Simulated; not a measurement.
Abstraction of F: InH2F + B(CH3)2 → InH2 + B(CH3)2F

Species: InH2F `[F][InH2]`, singlet; B(CH3)2, doublet; InH2 `[InH2]`, doublet; B(CH3)2F, singlet. A radical takes F: the energy is the difference in strength between the In–F bond broken and the B–F bond made.

Shapes, held fixed at every level: PBE0-D4/def2-TZVP. Programs: an electronic-structure code. The zero-point and thermal change to 298 K, harmonic and unscaled (PBE0-D4/def2-TZVP), is +3.6 kJ/mol.

| level | kind | ΔH(298 K) (kJ/mol) | less CCSD(T)/def2-TZVPP | core time (sum over the molecules) |
| --- | --- | --- | --- | --- |
| MP2/def2-TZVPP | perturbation theory | -214.3 | +2.8 | – |
| B3LYP-D4/def2-TZVPP | global hybrid | -214.8 | +2.3 | 21 s |
| BHLYP-D4/def2-TZVPP | global hybrid | -220.2 | -3.1 | 16 s |
| PBE0-D4/def2-TZVPP | global hybrid | -212.8 | +4.3 | 17 s |
| wB97M-V/def2-TZVPP | range-separated hybrid | -221.5 | -4.4 | 60 s |
| B2PLYP/def2-TZVPP | double hybrid | -213.7 | +3.4 | 27 s |
| CCSD(T)/def2-SVP | coupled cluster or CI | -236.6 | -19.5 | 20 s |
| CCSD(T)/def2-TZVPP | coupled cluster or CI | -217.1 | 0.0 | 3.4 min |

The highest level, CCSD(T)/def2-TZVPP, gives ΔH(298 K) = -217.1 kJ/mol; the levels span -236.6 to -212.8. The column of differences is taken from that level and isn't an error. No measured value is set beside it here. Open shells run unrestricted. For atoms past krypton def2 sets carry core potentials with scalar relativity. Outer-core shells of In are correlated, in sets that cover them unevenly. Core time is wall time times threads, on shared x86 and Arm servers, and rough.

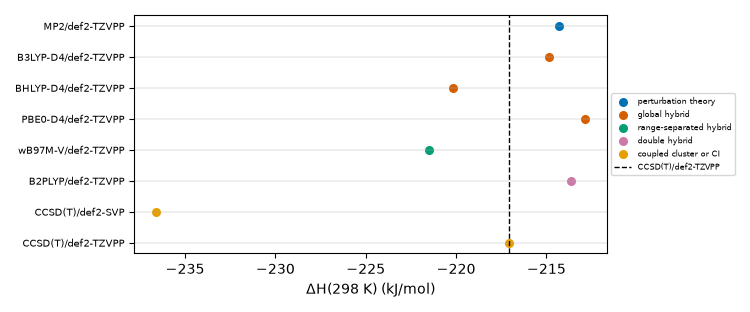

The values of the table, level by level.

Cost: 25 timed runs behind this (inputs of 3 to 10 atoms) needed 0.5 s to 2 min of wall time each (median 3.5 s), on 2 to 4 threads of Arm Neoverse V2 (where recorded), plus one NVIDIA H100 GPU for one of the runs. Among them: CCSD(T)/def2-SVP single point (3 runs, 3 to 9 atoms), 0.5 to 5.5 s each on 2 threads; PBE0-D4/def2-TZVP vibrational analysis (4 runs, 3 to 10 atoms), 11 s to 2 min each on 2 to 4 threads. Each time covers all that its run computed. Some hosts and some GPUs were shared, and the program was a development build.
